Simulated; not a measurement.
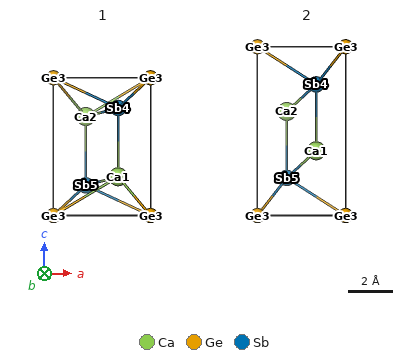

Two geometries of crystalline Ca2GeSb2 (built on the Li2ZrN2-164 type type), drawn at one scale. One is the start of a relaxation, the other its converged end. The picture is a ball-and-stick view of the cell of the calculation, seen along the b axis.

The calculation used DFT, PBEsol, plane waves, PAW. Settings: plane-wave cutoff 420 eV; k-point mesh 6 × 6 × 4; occupations fermi dirac; smearing width 0.03 eV; no spin polarisation; cell and atoms relaxed; force threshold 0.01 eV/Å; at most 120 steps.

Which geometry has the lower energy?

Structure 1 is the relaxed one. Over 8 accepted moves (11 points after the start) the energy falls by 220 meV per atom. The largest force component goes from 1.1 to 0.0014 eV/Å. Pressure: 1.39 GPa at the start and 0.00 GPa at the end. The line search rejected the trial step at point 6 of the run, counted from 0. At 2 points the geometry stayed and the basis and grid were re-selected for the new cell (energy shift of 0.9 meV per atom at most each time). The largest moves relative to the cell, 0.65 Å, are those of Ca1 and Ca2. Ca1 goes along −c. Largest moves by element: Ca 0.65 Å, Sb 0.02 Å. Ge stays in place. The drawn cell changes as follows: a = b 4.721 → 5.199 Å (+10.1 %), c 7.825 → 6.386 Å (−18.4 %); the volume changes by −1.0 %. Near-neighbour distances that change, for instance: Ca1–Sb4 4.747 → 3.197 Å, Ca1–Ca2 3.278 → 4.100 Å, Ca1–Ge3 4.054 → 3.498 Å, Ca1–Sb4 (another image) 3.078 → 3.189 Å. New near contacts form: Ca1–Sb4 (4.75 → 3.20 Å), Ca2–Sb5 (4.75 → 3.20 Å). Among the angles between lasting bonds that change: Ca1–Sb5–Ca2 65.3° → 82.5°, Sb4–Ca1–Sb5 114.7° → 97.5°, Sb5–Ca1–Sb5 103.7° → 118.3°. The space group stays P-3m1 (No. 164).

Time and hardware: a run of the PBEsol relaxation behind this (5 atoms in its input) needed 29 s of wall time on 2 threads of AMD EPYC 7R13 (Zen 3), with a peak memory of 0.64 GiB. Command: `dft run input.yaml --threads 2 --pin off --max-ram 18432MiB --backend cpu --events-out ev --progress --plain --runs-dir out`. The host was shared, so the time is rough. The program was a development build.
